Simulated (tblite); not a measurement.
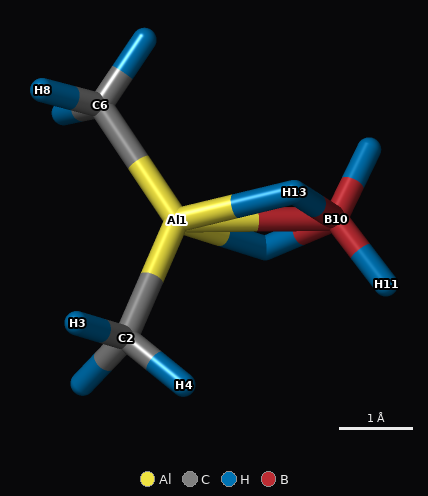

*The input geometry (stick view, seen at a tilt; atoms are numbered from 1 in the order of the input). Sticks mark near contacts.*

**Geometry relaxation of C$_{2}$H$_{10}$AlB**

C$_{2}$H$_{10}$AlB (AlMe2(k2-BH4)), computed with GFN2-xTB geometry optimisation, gas phase (tblite 0.8.0).

**Input**
```
{"job": {"xc": "GFN2-xTB", "basis": "xTB", "kind": "relax"}, "charge": 0, "multiplicity": 1}
Al     0.109800    -0.113200     0.068900
C     -0.308700    -0.646700     1.925700
H     -0.144200    -1.724800     2.123900
H     -1.345400    -0.424400     2.195200
H      0.314900    -0.133200     2.683000
C      1.715500    -0.657600    -0.940800
H      1.570900    -0.604300    -2.027300
H      2.051000    -1.674500    -0.708000
H      2.588600    -0.018700    -0.723100
B     -1.363200     1.247900    -0.959200
H     -2.337400     1.620500    -0.421800
H     -1.150100     1.591100    -2.069000
H     -1.360100    -0.039700    -0.929400
H     -0.342200     1.577100    -0.240500
```

The first line tells a small driver script what to run in tblite; the rest is the geometry in Å.

Run as:
```bash
OMP_NUM_THREADS=1 python <driver script> task.json out
```

**Output**
```
step      E/eV     max force
  0    -317.10366    0.579
  1    -317.11036    0.134
  2    -317.11122    0.062
  3    -317.11156    0.052
  4    -317.11190    0.035
  5    -317.11201    0.028
  6    -317.11205    0.015
  7    -317.11206    0.009
  8    -317.11207    0.008
  9    -317.11208    0.009
 10    -317.11209    0.009
 11    -317.11210    0.008
 12    -317.11211    0.006
 13    -317.11211    0.006
 14    -317.11212    0.006
 15    -317.11212    0.007
 16    -317.11213    0.009
 17    -317.11214    0.011
 18    -317.11215    0.009
 19    -317.11216    0.006
 20    -317.11216    0.005
 21    -317.11216    0.006
 22    -317.11217    0.009
 23    -317.11218    0.009
 24    -317.11219    0.009
 25    -317.11220    0.009
 26    -317.11221    0.009
 27    -317.11222    0.012
 28    -317.11223    0.012
 29    -317.11225    0.010
 30    -317.11226    0.008
 31    -317.11226    0.007
 32    -317.11227    0.009
 33    -317.11228    0.009
 34    -317.11229    0.009
 35    -317.11229    0.011
 36    -317.11230    0.010
 37    -317.11231    0.012
 38    -317.11233    0.012
 39    -317.11234    0.007
 40    -317.11235    0.006
 41    -317.11235    0.006
 42    -317.11236    0.007
 43    -317.11237    0.010
 44    -317.11238    0.015
 45    -317.11241    0.021
 46    -317.11246    0.028
 47    -317.11258    0.040
 48    -317.11270    0.050
 49    -317.11276    0.041
 50    -317.11286    0.022
 51    -317.11290    0.016
 52    -317.11294    0.016
 53    -317.11300    0.026
 54    -317.11307    0.028
 55    -317.11310    0.020
 56    -317.11314    0.014
 57    -317.11317    0.013
 58    -317.11328    0.034
 59    -317.11334    0.032
 60    -317.11343    0.022
 61    -317.11349    0.021
 62    -317.11355    0.021
 63    -317.11359    0.032
 64    -317.11367    0.025
 65    -317.11376    0.025
 66    -317.11389    0.032
 67    -317.11396    0.034
 68    -317.11424    0.044
 69    -317.11471    0.046
 70    -317.11539    0.064
 71    -317.10999    0.377
 72    -317.11623    0.097
 73    -317.11675    0.032
 74    -317.11722    0.038
 75    -317.11748    0.076
 76    -317.11776    0.045
 77    -317.11800    0.021
 78    -317.11807    0.015
 79    -317.11810    0.012
 80    -317.11813    0.012
 81    -317.11817    0.016
 82    -317.11822    0.018
 83    -317.11830    0.021
 84    -317.11839    0.025
 85    -317.11849    0.028
 86    -317.11861    0.022
 87    -317.11874    0.027
 88    -317.11885    0.029
 89    -317.11892    0.023
 90    -317.11898    0.021
 91    -317.11902    0.015
 92    -317.11904    0.010
 93    -317.11906    0.009
 94    -317.11908    0.011
 95    -317.11910    0.011
 96    -317.11911    0.007
 97    -317.11911    0.004
 98    -317.11912    0.005
 99    -317.11912    0.006
100    -317.11913    0.006
101    -317.11914    0.006
102    -317.11914    0.005
103    -317.11914    0.004
104    -317.11915    0.003
105    -317.11915    0.003
106    -317.11915    0.003
```

**Trajectory as extended XYZ (Å, eV, eV/Å), 7 of the 12 frames kept, from step=0 to step=106**
```
14
Properties=species:S:1:pos:R:3:forces:R:3 step=0 energy=-317.10366
Al    0.1098   -0.1132    0.0689   -0.1410   0.0950  -0.0210
C    -0.3087   -0.6467    1.9257    0.3410  -0.2320   0.4070
H    -0.1442   -1.7248    2.1239   -0.1250   0.2960  -0.0990
H    -1.3454   -0.4244    2.1952   -0.0690  -0.0290   0.0050
H     0.3149   -0.1332    2.6830   -0.1580  -0.0670  -0.2290
C     1.7155   -0.6576   -0.9408    0.3280   0.0830  -0.0130
H     1.5709   -0.6043   -2.0273    0.0030  -0.0300   0.0310
H     2.0510   -1.6745   -0.7080   -0.0470  -0.0510  -0.0410
H     2.5886   -0.0187   -0.7231   -0.1620  -0.0420  -0.0490
B    -1.3632    1.2479   -0.9592    0.1100  -0.0180  -0.0950
H    -2.3374    1.6205   -0.4218   -0.0640   0.0490   0.0620
H    -1.1501    1.5911   -2.0690   -0.0050  -0.0220   0.0450
H    -1.3601   -0.0397   -0.9294    0.0210  -0.0230  -0.0070
H    -0.3422    1.5771   -0.2405   -0.0300  -0.0080   0.0030
14
Properties=species:S:1:pos:R:3:forces:R:3 step=19 energy=-317.11216
Al    0.1041   -0.1112    0.0709   -0.0010  -0.0010   0.0040
C    -0.3052   -0.6524    1.9364    0.0020   0.0010  -0.0040
H    -0.1537   -1.7214    2.1253    0.0010   0.0000   0.0010
H    -1.3467   -0.4324    2.2018    0.0010   0.0000  -0.0030
H     0.3128   -0.1288    2.6754    0.0000  -0.0010   0.0030
C     1.7242   -0.6544   -0.9391   -0.0020  -0.0010   0.0000
H     1.5671   -0.6084   -2.0236   -0.0050  -0.0010  -0.0030
H     2.0501   -1.6762   -0.7125    0.0020  -0.0030   0.0020
H     2.5888   -0.0121   -0.7336   -0.0020   0.0050   0.0010
B    -1.3594    1.2479   -0.9619   -0.0010  -0.0020  -0.0010
H    -2.3350    1.6239   -0.4192    0.0030   0.0000   0.0000
H    -1.1463    1.5896   -2.0694    0.0030   0.0020   0.0010
H    -1.3561   -0.0420   -0.9342    0.0020   0.0000   0.0000
H    -0.3454    1.5773   -0.2386   -0.0030   0.0000  -0.0020
14
Properties=species:S:1:pos:R:3:forces:R:3 step=38 energy=-317.11233
Al    0.1035   -0.1165    0.0772   -0.0070   0.0000   0.0070
C    -0.3083   -0.6556    1.9435    0.0020   0.0020  -0.0120
H    -0.1546   -1.7238    2.1348    0.0000  -0.0030   0.0000
H    -1.3513   -0.4379    2.2046   -0.0010   0.0000  -0.0020
H     0.3057   -0.1291    2.6837    0.0000   0.0010   0.0000
C     1.7186   -0.6542   -0.9427   -0.0060   0.0020   0.0040
H     1.5420   -0.6230   -2.0247    0.0010  -0.0030  -0.0050
H     2.0675   -1.6665   -0.7099    0.0040  -0.0030   0.0020
H     2.5726    0.0082   -0.7587    0.0070   0.0020  -0.0020
B    -1.3496    1.2485   -0.9635   -0.0080  -0.0020  -0.0020
H    -2.3301    1.6236   -0.4289    0.0030   0.0010  -0.0020
H    -1.1254    1.5939   -2.0678    0.0020   0.0000   0.0040
H    -1.3484   -0.0417   -0.9402    0.0000   0.0010   0.0060
H    -0.3429    1.5738   -0.2296    0.0010   0.0020   0.0020
14
Properties=species:S:1:pos:R:3:forces:R:3 step=57 energy=-317.11317
Al    0.1117   -0.1248    0.0869    0.0030   0.0050   0.0120
C    -0.3157   -0.6735    1.9456    0.0050  -0.0060  -0.0020
H    -0.1538   -1.7374    2.1511   -0.0020  -0.0090   0.0020
H    -1.3704   -0.4674    2.1701    0.0060  -0.0040   0.0080
H     0.2661   -0.1319    2.7005    0.0000   0.0020  -0.0010
C     1.7121   -0.6478   -0.9637   -0.0020   0.0000  -0.0020
H     1.4738   -0.7406   -2.0306    0.0040  -0.0050  -0.0050
H     2.1475   -1.6049   -0.6545    0.0000   0.0030   0.0070
H     2.5224    0.0884   -0.9024   -0.0060   0.0000   0.0030
B    -1.3269    1.2577   -0.9453   -0.0070   0.0060  -0.0090
H    -2.3284    1.6699   -0.4836    0.0080  -0.0030  -0.0070
H    -1.0217    1.5726   -2.0406    0.0000   0.0030   0.0070
H    -1.3586   -0.0314   -0.8989   -0.0120  -0.0010  -0.0050
H    -0.3587    1.5705   -0.1568    0.0030   0.0090  -0.0070
14
Properties=species:S:1:pos:R:3:forces:R:3 step=67 energy=-317.11396
Al    0.1098   -0.1247    0.0952   -0.0050  -0.0200   0.0060
C    -0.3158   -0.6953    1.9507    0.0010   0.0020   0.0010
H    -0.1474   -1.7557    2.1685    0.0070  -0.0070  -0.0330
H    -1.3752   -0.4984    2.1633    0.0050   0.0040   0.0100
H     0.2514   -0.1441    2.7103   -0.0010   0.0130  -0.0070
C     1.7002   -0.6408   -0.9752    0.0020  -0.0030   0.0060
H     1.4403   -0.8296   -2.0243   -0.0060   0.0000   0.0050
H     2.1943   -1.5474   -0.6071    0.0050   0.0070   0.0070
H     2.4701    0.1400   -0.9964   -0.0090  -0.0050   0.0050
B    -1.3120    1.2677   -0.9436   -0.0070   0.0200  -0.0100
H    -2.3215    1.7075   -0.5278    0.0130   0.0060  -0.0070
H    -0.9541    1.5643   -2.0292   -0.0080  -0.0070   0.0120
H    -1.3747   -0.0171   -0.8835    0.0090  -0.0050   0.0030
H    -0.3660    1.5732   -0.1231   -0.0070  -0.0040   0.0020
14
Properties=species:S:1:pos:R:3:forces:R:3 step=86 energy=-317.11861
Al    0.0646   -0.1136    0.0986    0.0010   0.0070   0.0010
C    -0.3059   -0.7485    1.9433    0.0040  -0.0040  -0.0150
H    -0.0796   -1.8101    2.0939   -0.0030  -0.0020   0.0090
H    -1.3614   -0.6113    2.2108    0.0150   0.0040   0.0160
H     0.2749   -0.2078    2.7005   -0.0180  -0.0100   0.0050
C     1.6572   -0.6342   -0.9635    0.0130   0.0100   0.0040
H     1.4041   -1.0885   -1.9282   -0.0070  -0.0080  -0.0010
H     2.2965   -1.3523   -0.4362   -0.0040   0.0080  -0.0100
H     2.2902    0.2297   -1.2008    0.0020  -0.0120   0.0010
B    -1.2886    1.3165   -0.9555    0.0030   0.0170   0.0050
H    -2.2952    1.8514   -0.6705   -0.0200   0.0030   0.0080
H    -0.8065    1.5256   -2.0147    0.0120  -0.0120  -0.0060
H    -1.4468    0.0439   -0.8378    0.0080  -0.0020  -0.0090
H    -0.4041    1.5987   -0.0621   -0.0080  -0.0010  -0.0090
14
Properties=species:S:1:pos:R:3:forces:R:3 step=106 energy=-317.11915
Al    0.0629   -0.1026    0.1069   -0.0010   0.0010   0.0000
C    -0.3036   -0.7567    1.9467    0.0000   0.0010  -0.0010
H    -0.0752   -1.8205    2.0803   -0.0030  -0.0010   0.0010
H    -1.3570   -0.6255    2.2240   -0.0010   0.0010   0.0000
H     0.2779   -0.2287    2.7119    0.0030   0.0000   0.0000
C     1.6511   -0.6277   -0.9605   -0.0010   0.0000  -0.0010
H     1.3808   -1.1238   -1.9002    0.0010  -0.0010  -0.0010
H     2.3098   -1.3186   -0.4216    0.0000  -0.0010   0.0010
H     2.2689    0.2315   -1.2462    0.0000   0.0020  -0.0010
B    -1.2833    1.3252   -0.9606    0.0010  -0.0010   0.0020
H    -2.2972    1.8607   -0.7019    0.0000  -0.0010   0.0010
H    -0.7754    1.5234   -2.0107    0.0010  -0.0010   0.0020
H    -1.4424    0.0524   -0.8394    0.0000   0.0010  -0.0030
H    -0.4179    1.6103   -0.0508   -0.0020  -0.0020  -0.0010
```

**Results in brief**

| quantity | value |
| --- | --- |
| outcome | converged |
| total energy | −317.1192 eV |
| hardware | 1 CPU thread, shared host |
| peak memory | 0.17 GiB |

The GFN2-xTB geometry optimisation behind this (14 atoms in its input) took 0.4 s of wall time on one thread of Arm Neoverse V2. The machine was shared with other jobs.
